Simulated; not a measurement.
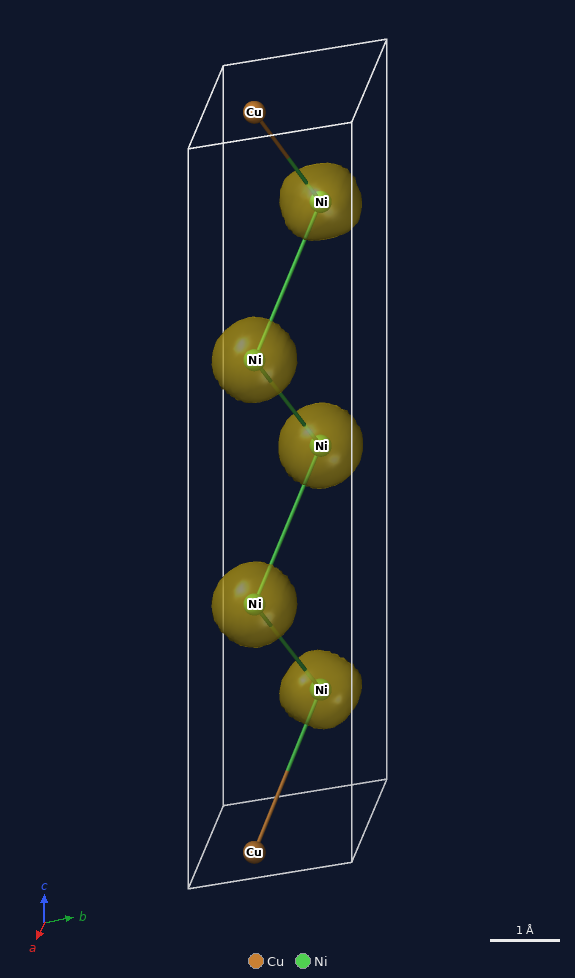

CuNi5. Isosurface of the spin density at +0.15 e/Å³ (yellow), seen at an oblique angle. Sticks mark near contacts.

Space group P-6m2; a structure generated by program, which may or may not match a known phase; spin-polarised.

The calculation used DFT PBE, scalar-relativistic, plane waves, PAW.

The density is the valence pseudo-density of a PAW calculation; it isn't the true density close to the nuclei.

```xyz
6
Lattice="2.4948 0.0000 0.0000 -1.2474 2.1605 0.0000 0.0000 0.0000 12.3375" Properties=species:S:1:pos:R:3 pbc="T T T"
Cu    1.2474    0.7202    0.0000
Ni    0.0000    1.4404   10.2343
Ni    0.0000    1.4404    2.1032
Ni    0.0000    1.4404    6.1687
Ni    1.2474    0.7202    4.1323
Ni    1.2474    0.7202    8.2052
```

Where is the spin, and how is it ordered?

The largest spin moments sit on Ni: +0.7 μB (×3) and +0.5 μB (×2) in one cell of 6 atoms: parallel main moments (a ferromagnetic arrangement) in this solution. The cell of the calculation (6 atoms) carries 2.9 μB of net spin moment.

Time and hardware: the PBE cell relaxation behind this (6 atoms in its input) needed 2.4 min (wall time) on 4 threads of Intel Xeon 6975P-C (Granite Rapids), with a peak memory of 1.1 GiB. The host was shared with other jobs. The program was a development build.
